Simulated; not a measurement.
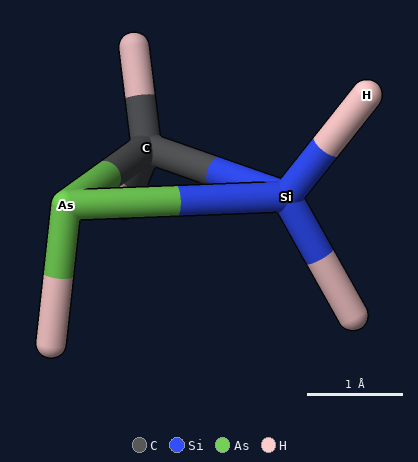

**Figure 1.** The starting structure (stick view, seen at a tilt). Bond lengths as drawn: As–C 2.04 Å, As–H 1.52 Å, As–Si 2.42 Å, C–H 1.08 Å, C–Si 1.89 Å and H–Si 1.47 to 1.48 Å.

# Run report: CH5AsSi (charge +1), geometry relaxation (part 1 of 2)

System: CH5AsSi, charge +1, multiplicity 2.
Method: HF/3-21G, UHF.

The geometry was optimised with HF/3-21G. Figures and captions count atoms from 1; the log counts them from 0 in places.

## What the program printed
```
The last accepted step is kept in runs//last_step.txt (removed where the run ends without a failure and the disk answers)
Functional definition: HF
  name "HF"
  exchange = exact_x
  correlation = 0
609 factors; integrals over basis functions are off by at most 5.5e-4 eV
mean field evaluation 1: about -69415.6485 eV, gradient 2.0e1 eV
mean field evaluation 2: about -69415.6498 eV, gradient 2.0e1 eV
mean field evaluation 4: about -69417.9670 eV, gradient 1.5e0 eV
mean field evaluation 8: about -69418.0129 eV, gradient 1.0e-2 eV
mean field evaluation 16: about -69417.7156 eV, gradient 1.2e0 eV
mean field evaluation 32: about -69417.3450 eV, gradient 3.7e0 eV
mean field -69418.01267686 eV, -2551.0649126558 hartree, gradient 2.1e-5 eV, S^2 0.772482; 1 other end points of the search recorded, 0 dependent functions left out
the calculation of the forces begins
reference -69418.01267686 eV, -2551.0649126558 hartree; 29, 28 occupied and 26, 27 virtual orbitals, 609 factors
relax step   1: F+E_penalty+E_count = -69418.01267686 eV  Δ(F+E_penalty+E_count) = +0.000e0 eV  max|allowed force component| = 2.924e0 eV/Å  Δτ_max = 0.0000 Å  (110 SCF iters, accepted)
these checks for a lower state are left out or cut short: starts, cluster_reference, orbital_swaps, neighbouring_geometries, increment
609 factors; integrals over basis functions are off by at most 5.4e-4 eV
mean field evaluation 64: about -69418.5360 eV, gradient 2.3e-2 eV
mean field -69418.53734310 eV, -2551.0841937845 hartree, gradient 7.1e-5 eV, S^2 0.770823; 0 other end points of the search recorded, 0 dependent functions left out
[... from here on the field's lines of each further geometry are left out, up to the last ...]
relax step   2: F+E_penalty+E_count = -69418.53734310 eV  Δ(F+E_penalty+E_count) = -5.247e-1 eV  max|allowed force component| = 8.969e-1 eV/Å  Δτ_max = 0.1949 Å  (35 SCF iters, accepted)
relax step   3: F+E_penalty+E_count = -69418.74682580 eV  Δ(F+E_penalty+E_count) = -2.095e-1 eV  max|allowed force component| = 1.110e0 eV/Å  Δτ_max = 0.1661 Å  (34 SCF iters, accepted)
relax step   4: F+E_penalty+E_count = -69418.83415670 eV  Δ(F+E_penalty+E_count) = -8.733e-2 eV  max|allowed force component| = 8.753e-1 eV/Å  Δτ_max = 0.1404 Å  (34 SCF iters, accepted)
relax step   5: F+E_penalty+E_count = -69418.89407332 eV  Δ(F+E_penalty+E_count) = -5.992e-2 eV  max|allowed force component| = 3.705e-1 eV/Å  Δτ_max = 0.1320 Å  (34 SCF iters, accepted)
relax step   6: F+E_penalty+E_count = -69418.89992766 eV  Δ(F+E_penalty+E_count) = -5.854e-3 eV  max|allowed force component| = 3.772e-1 eV/Å  Δτ_max = 0.2000 Å  (33 SCF iters, accepted)
relax step   7: F+E_penalty+E_count = -69418.91358574 eV  Δ(F+E_penalty+E_count) = -1.366e-2 eV  max|allowed force component| = 1.101e-1 eV/Å  Δτ_max = 0.0372 Å  (28 SCF iters, accepted)
relax step   8: F+E_penalty+E_count = -69418.92243803 eV  Δ(F+E_penalty+E_count) = -8.852e-3 eV  max|allowed force component| = 1.387e-1 eV/Å  Δτ_max = 0.1597 Å  (33 SCF iters, accepted)
relax step   9: F+E_penalty+E_count = -69418.90763642 eV  Δ(F+E_penalty+E_count) = +1.480e-2 eV  max|allowed force component| = 7.625e-1 eV/Å  Δτ_max = 0.1950 Å  (33 SCF iters, rejected (line search))
relax step  10: F+E_penalty+E_count = -69418.92712338 eV  Δ(F+E_penalty+E_count) = -4.685e-3 eV  max|allowed force component| = 2.923e-2 eV/Å  Δτ_max = 0.0975 Å  (34 SCF iters, accepted)
relax step  11: F+E_penalty+E_count = -69418.92839624 eV  Δ(F+E_penalty+E_count) = -1.273e-3 eV  max|allowed force component| = 2.091e-1 eV/Å  Δτ_max = 0.0974 Å  (35 SCF iters, accepted)
relax step  12: F+E_penalty+E_count = -69418.92932436 eV  Δ(F+E_penalty+E_count) = -9.281e-4 eV  max|allowed force component| = 1.846e-1 eV/Å  Δτ_max = 0.0559 Å  (28 SCF iters, accepted)
relax step  13: F+E_penalty+E_count = -69418.93402903 eV  Δ(F+E_penalty+E_count) = -4.705e-3 eV  max|allowed force component| = 5.840e-2 eV/Å  Δτ_max = 0.1023 Å  (36 SCF iters, accepted)
relax step  14: F+E_penalty+E_count = -69418.94067220 eV  Δ(F+E_penalty+E_count) = -6.643e-3 eV  max|allowed force component| = 1.256e-1 eV/Å  Δτ_max = 0.1998 Å  (32 SCF iters, accepted)
relax step  15: F+E_penalty+E_count = -69418.94013952 eV  Δ(F+E_penalty+E_count) = +5.327e-4 eV  max|allowed force component| = 6.040e-1 eV/Å  Δτ_max = 0.1982 Å  (35 SCF iters, rejected (line search))
relax step  16: F+E_penalty+E_count = -69418.94594338 eV  Δ(F+E_penalty+E_count) = -5.271e-3 eV  max|allowed force component| = 8.578e-2 eV/Å  Δτ_max = 0.0991 Å  (34 SCF iters, accepted)
relax step  17: F+E_penalty+E_count = -69418.95151754 eV  Δ(F+E_penalty+E_count) = -5.574e-3 eV  max|allowed force component| = 1.917e-1 eV/Å  Δτ_max = 0.0978 Å  (34 SCF iters, accepted)
relax step  18: F+E_penalty+E_count = -69418.95766082 eV  Δ(F+E_penalty+E_count) = -6.143e-3 eV  max|allowed force component| = 3.196e-1 eV/Å  Δτ_max = 0.1443 Å  (34 SCF iters, accepted)
relax step  19: F+E_penalty+E_count = -69418.95506349 eV  Δ(F+E_penalty+E_count) = +2.597e-3 eV  max|allowed force component| = 7.141e-1 eV/Å  Δτ_max = 0.1955 Å  (34 SCF iters, rejected (line search))
relax step  20: F+E_penalty+E_count = -69418.96935410 eV  Δ(F+E_penalty+E_count) = -1.169e-2 eV  max|allowed force component| = 1.175e-1 eV/Å  Δτ_max = 0.0959 Å  (30 SCF iters, accepted)
relax step  21: F+E_penalty+E_count = -69418.97742990 eV  Δ(F+E_penalty+E_count) = -8.076e-3 eV  max|allowed force component| = 7.374e-2 eV/Å  Δτ_max = 0.1000 Å  (34 SCF iters, accepted)
relax step  22: F+E_penalty+E_count = -69418.98241883 eV  Δ(F+E_penalty+E_count) = -4.989e-3 eV  max|allowed force component| = 1.983e-1 eV/Å  Δτ_max = 0.1499 Å  (31 SCF iters, accepted)
relax step  23: F+E_penalty+E_count = -69418.98503134 eV  Δ(F+E_penalty+E_count) = -2.613e-3 eV  max|allowed force component| = 1.355e-2 eV/Å  Δτ_max = 0.0235 Å  (26 SCF iters, accepted)
the calculation of the forces begins
reference -69418.98516167 eV, -2551.1006508134 hartree; 29, 28 occupied and 26, 27 virtual orbitals, 609 factors
relax step  24: F+E_penalty+E_count = -69418.98516167 eV  Δ(F+E_penalty+E_count) = -1.303e-4 eV  max|allowed force component| = 5.087e-3 eV/Å  Δτ_max = 0.0116 Å  (28 SCF iters, accepted)
```

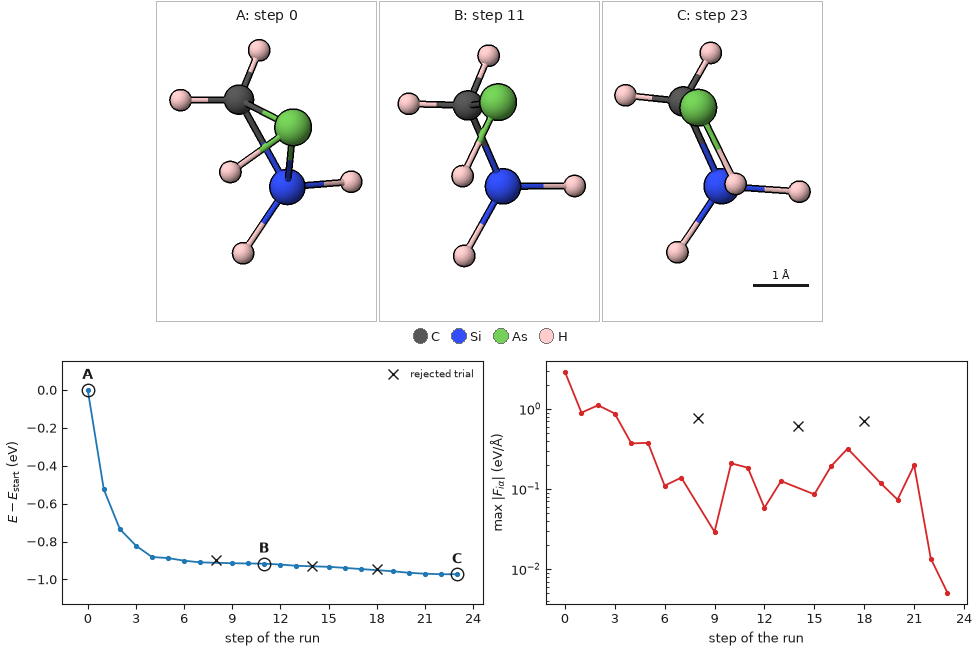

**Figure 2.** Frames of the relaxation (ball-and-stick view, seen at an oblique angle) above the curves, on which the letters mark them (the first geometry is step 0 here and step 1 in the log).

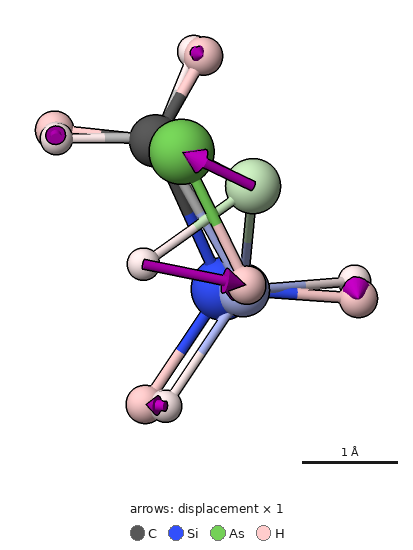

**Figure 3.** Start (faint) and end (solid) with the displacements as pink arrows, at true length (ball-and-stick view, seen at an oblique angle). The two geometries are laid on each other by the best rigid fit. The largest move after the best rigid fit is that of H8, 1.15 Å. By element the largest moves are H 1.15 Å, As 0.90 Å, Si 0.29 Å, C 0.05 Å. Among the contacts that change: Si2–As3 2.417 → 3.084 Å, C1–Si2 1.890 → 1.832 Å, As3–H8 1.525 → 1.565 Å, C1–As3 2.035 → 2.060 Å. Among the angles that change: Si2–C1–As3 75.9° → 104.7°, As3–C1–H4 115.9° → 107.6°, As3–C1–H5 112.7° → 107.6°. Over 23 geometry steps the energy falls by 0.972 eV. The largest force component goes from 2.9 to 0.0051 eV/Å. The line search rejected the trial steps at points 8, 14, 18 (counted from 0) and went back. (Atoms are counted from 1 in the order of the input.)

```
609 factors; integrals over basis functions are off by at most 5.5e-4 eV
mean field -69418.98516167 eV, -2551.1006508134 hartree, gradient 2.5e-5 eV, S^2 0.758481; 1 other end points of the search recorded, 0 dependent functions left out
the calculation of the forces begins
reference -69418.98516167 eV, -2551.1006508134 hartree; 29, 28 occupied and 26, 27 virtual orbitals, 609 factors
Total energy: -69418.98516167 eV, -2551.1006508134 hartree
Atom 0 at    -0.755859    -0.009893    -0.553263 Å, force    -0.002675    -0.005087     0.001607 eV/Å
Atom 1 at     0.780315     0.797889     0.031635 Å, force     0.000568    -0.001761     0.001623 eV/Å
Atom 2 at    -0.850736    -1.776822     0.500882 Å, force    -0.000257     0.003617    -0.003188 eV/Å
Atom 3 at    -0.748799    -0.257391    -1.607633 Å, force     0.000900     0.000707    -0.001359 eV/Å
Atom 4 at    -1.657455     0.549634    -0.336318 Å, force    -0.000208     0.001487     0.000797 eV/Å
Atom 5 at     0.771091     1.637177     1.232910 Å, force     0.000613    -0.000588    -0.002074 eV/Å
Atom 6 at     2.070590     0.486179    -0.589336 Å, force    -0.001559     0.000131     0.001788 eV/Å
Atom 7 at     0.482852    -1.483871     1.265422 Å, force     0.002618     0.001494     0.000807 eV/Å
Dipole moment:     0.608259     1.046977    -0.230023 e Å
```

## Trajectory as extended XYZ (Å, eV, eV/Å), 24 frames, from step=1 to step=24
```
8
Properties=species:S:1:pos:R:3:forces:R:3 step=1 energy=-69418.01268
C    -0.7764   -0.0081   -0.5525   -0.1255  -1.3794   1.1160
Si    0.7411    0.7204    0.3072    1.0237   2.9236  -1.3509
As   -0.5488   -1.1599    1.1103   -0.5967  -0.9678  -0.6062
H    -0.6416   -0.5099   -1.4944    0.1488   0.0068  -0.0303
H    -1.6795    0.5774   -0.5318    0.0949   0.3233   0.1293
H     0.5826    2.0166    0.9928   -0.0592  -0.3593   0.2087
H     2.0608    0.4826   -0.3071   -0.0787  -0.3983   0.3895
H     0.3539   -2.1762    0.4198   -0.4073  -0.1488   0.1439
8
Properties=species:S:1:pos:R:3:forces:R:3 step=2 energy=-69418.53734
C    -0.7768   -0.0477   -0.5172    0.6585   0.1346   0.2768
Si    0.7436    0.8742    0.1876    0.4137   0.7860  -0.8969
As   -0.5427   -1.1962    1.0801   -0.5973  -0.6547   0.4049
H    -0.6337   -0.5202   -1.4752    0.0329   0.0207  -0.0136
H    -1.6577    0.5781   -0.5064   -0.0672  -0.1312   0.1522
H     0.5674    2.0652    1.0343    0.0128  -0.2043  -0.0479
H     2.0920    0.4508   -0.2724   -0.3460   0.0914   0.2655
H     0.3000   -2.2613    0.4135   -0.1074  -0.0423  -0.1410
8
Properties=species:S:1:pos:R:3:forces:R:3 step=3 energy=-69418.74683
C    -0.7191   -0.0708   -0.4735    0.6066   1.1100   0.0774
Si    0.7757    0.9993    0.0848   -0.4252  -0.4290  -0.4368
As   -0.6198   -1.2660    1.0989   -0.1387  -0.6336   0.3702
H    -0.5779   -0.5253   -1.4420   -0.0400  -0.1021   0.0570
H    -1.6463    0.4917   -0.4376    0.1538   0.0285  -0.1103
H     0.5813    2.1190    1.0179    0.0519  -0.0764  -0.0973
H     2.1371    0.5247   -0.2577   -0.2678   0.1971   0.0845
H     0.1610   -2.3297    0.3536    0.0595  -0.0944   0.0552
8
Properties=species:S:1:pos:R:3:forces:R:3 step=4 energy=-69418.83416
C    -0.6834   -0.0562   -0.4346    0.7842   0.8753   0.0776
Si    0.7837    1.0526    0.0442   -0.6626  -0.6870  -0.1409
As   -0.6859   -1.3775    1.0958   -0.1995  -0.1946   0.2674
H    -0.5498   -0.5243   -1.3979   -0.0293  -0.0911  -0.0413
H    -1.6052    0.5163   -0.4222    0.0288  -0.1506   0.0338
H     0.5892    2.1667    0.9763    0.0294   0.0522  -0.0491
H     2.1482    0.6190   -0.2742    0.0113   0.0993  -0.0484
H     0.0951   -2.4536    0.3569    0.0377   0.0966  -0.0992
8
Properties=species:S:1:pos:R:3:forces:R:3 step=5 energy=-69418.89407
C    -0.6285   -0.0460   -0.3936    0.3177   0.2725   0.1806
Si    0.7904    1.0681    0.0385   -0.3705  -0.3225  -0.0275
As   -0.7808   -1.4689    1.1029   -0.0511   0.0197  -0.0911
H    -0.5036   -0.5398   -1.3472    0.0224  -0.0548  -0.0296
H    -1.5608    0.5066   -0.3925   -0.0341  -0.0664   0.0348
H     0.5937    2.2145    0.9275   -0.0116   0.0542   0.0083
H     2.1632    0.7220   -0.3182    0.1223  -0.0176  -0.0748
H     0.0183   -2.5135    0.3269    0.0049   0.1149  -0.0006
8
Properties=species:S:1:pos:R:3:forces:R:3 step=6 energy=-69418.89993
C    -0.6332   -0.0316   -0.3890    0.1254  -0.3581  -0.1070
Si    0.7919    1.0155    0.0556    0.1413   0.3314  -0.0776
As   -0.9236   -1.4876    1.0241   -0.0345  -0.1932   0.1991
H    -0.4974   -0.5441   -1.3358   -0.0267   0.1084   0.0023
H    -1.5702    0.4939   -0.3883   -0.1698   0.3772  -0.1120
H     0.6214    2.1518    0.9727    0.0291  -0.0900  -0.0057
H     2.1620    0.7229   -0.4027   -0.1669  -0.0595   0.0766
H     0.1411   -2.3780    0.4077    0.1022  -0.1161   0.0241
8
Properties=species:S:1:pos:R:3:forces:R:3 step=7 energy=-69418.91359
C    -0.6339   -0.0358   -0.3864    0.0186  -0.0914  -0.0593
Si    0.7852    1.0352    0.0407    0.1101   0.0508   0.0890
As   -0.8972   -1.4969    1.0486    0.0221  -0.0270  -0.0368
H    -0.5011   -0.5373   -1.3385   -0.0286   0.0062   0.0147
H    -1.5645    0.5128   -0.3952   -0.0890   0.1025  -0.0192
H     0.6145    2.1651    0.9628    0.0177  -0.0146  -0.0404
H     2.1559    0.7069   -0.3775   -0.0816   0.0053   0.0042
H     0.1331   -2.4071    0.3899    0.0306  -0.0319   0.0479
```

Cost: the run behind this (8 atoms in its input) took 11 s on one thread of AMD EPYC 9R45 (Zen 5). Launch command: `dft run molecule.yaml --threads 1 --pin off --max-ram 3480MiB --events-out events.jsonl --progress --plain --runs-dir runs`. The host was shared with other jobs. The program was a development build.
